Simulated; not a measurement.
# BFH5NOS: the cost of one run

All numbers below are computed with an electronic-structure code (RKS r2SCANh-D4/6-31G*).

## (1) The starting structure

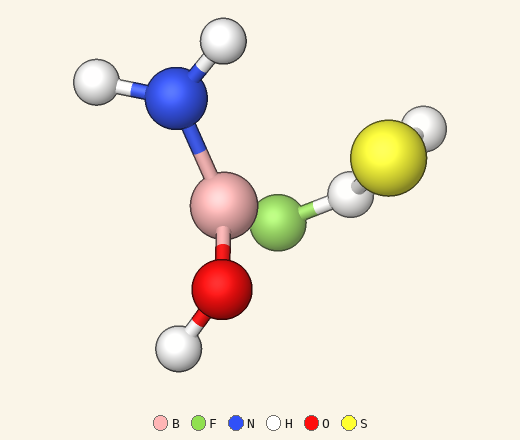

Start, viewed from a chosen angle; boron pink, fluorine green, nitrogen blue, hydrogen white, oxygen red, sulfur yellow.

Coordinates:

```xyz
10

B     0.0000    0.0000    0.0000
F     0.0000    0.0000    1.6700
N     1.3423    0.0000   -0.7750
H     1.8089   -0.9179   -1.0268
H     1.7937    0.9179   -1.0532
O    -1.2211    0.0000   -0.7050
H    -1.7308   -0.8467   -0.4965
S     0.0982    2.0760    0.6906
H     0.6507    2.1151    1.9763
H     0.0504    1.0663    1.6601
```

## (2) Pulling towards end A

Springs on the bonds that form and break draw the guess towards this end; the thresholds are loose.

The input, input.yaml:

```yaml
crystal:
  periodic: [false, false, false]
  atoms:
    - { symbol: B, position_ang: [0.0, 0.0, 0.0] }
    - { symbol: F, position_ang: [0.0, 0.0, 1.67] }
    - { symbol: "N", position_ang: [1.3423, 0.0, -0.775] }
    - { symbol: H, position_ang: [1.8089, -0.9179, -1.0268] }
    - { symbol: H, position_ang: [1.7937, 0.9179, -1.0532] }
    - { symbol: O, position_ang: [-1.2211, 0.0, -0.705] }
    - { symbol: H, position_ang: [-1.7308, -0.8467, -0.4965] }
    - { symbol: S, position_ang: [0.0982, 2.076, 0.6906] }
    - { symbol: H, position_ang: [0.6507, 2.1151, 1.9763] }
    - { symbol: H, position_ang: [0.0504, 1.0663, 1.6601] }
basis:
  gaussian: { orbitals: "6-31G*" }
hamiltonian:
  xc: r2scanh
  dispersion: d4
relax:
  f_tol: 0.15
  max_steps: 25
  restrain:
    - { distance: [0, 7], at: 3.09, k: 30.0 }
    - { distance: [9, 1], at: 2.12, k: 30.0 }
    - { distance: [0, 1], at: 1.32, k: 30.0 }
    - { distance: [9, 7], at: 1.4, k: 30.0 }
output:
  orbitals: {}
```

Run with:

```
$ dft run input.yaml --threads 2 --pin off --max-ram 3072MiB --backend cpu --events-out ev --progress --plain --runs-dir out
```

What time and memory should one allow on 2 threads of Arm Neoverse N1, shared host?

About 1.7 min, with a peak of 0.2 GiB.
